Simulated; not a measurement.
# Cd/SiC/Cd, plane by plane

A film of SiC between Cd on both sides, with empty space beyond the electrodes. The atoms were relaxed with PBE.

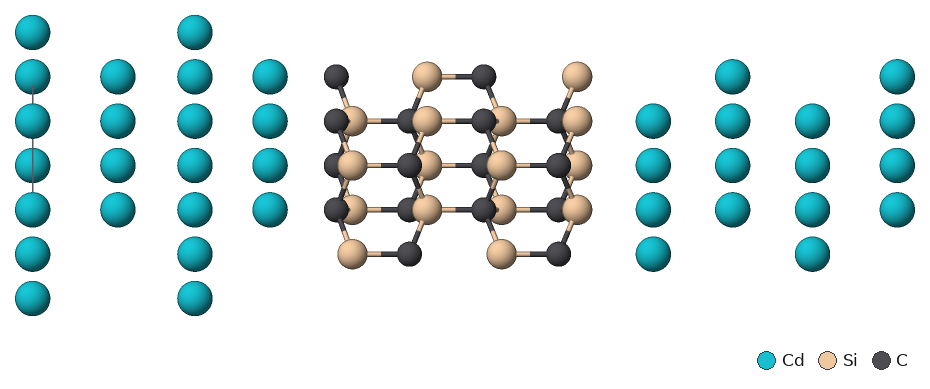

SiC has the wurtzite structure here. Left to right the picture shows four planes of Cd, eight planes that each hold Si or C, and four planes of Cd. From its first to its last plane the SiC film measures 8.23 Å. Next to it the electrodes' nearest planes stand 2.26 Å away on the left and 2.60 Å on the right. To share one net in the plane, the materials are stretched (+) or compressed (−) along the interface: SiC by −1.9 %.

```
plane  atoms  distance to the next (Å)
    1   1 Cd                      2.91
    2   1 Cd                      2.63
    3   1 Cd                      2.57
    4   1 Cd                      2.26
    5    1 C                      0.55
    6   1 Si                      1.95
    7    1 C                      0.60
    8   1 Si                      1.94
    9    1 C                      0.61
   10   1 Si                      1.94
   11    1 C                      0.63
   12   1 Si                      2.60
   13   1 Cd                      2.71
   14   1 Cd                      2.73
   15   1 Cd                      2.90
   16   1 Cd
```

Measured cost: 2.8 min on 4 threads of Intel Xeon at 2.50GHz (Skylake/Cascade Lake), shared host (relaxation of atoms, PBE, Cd2SiC, 16 atoms, k-mesh 8×8×1, cutoff 420 eV).
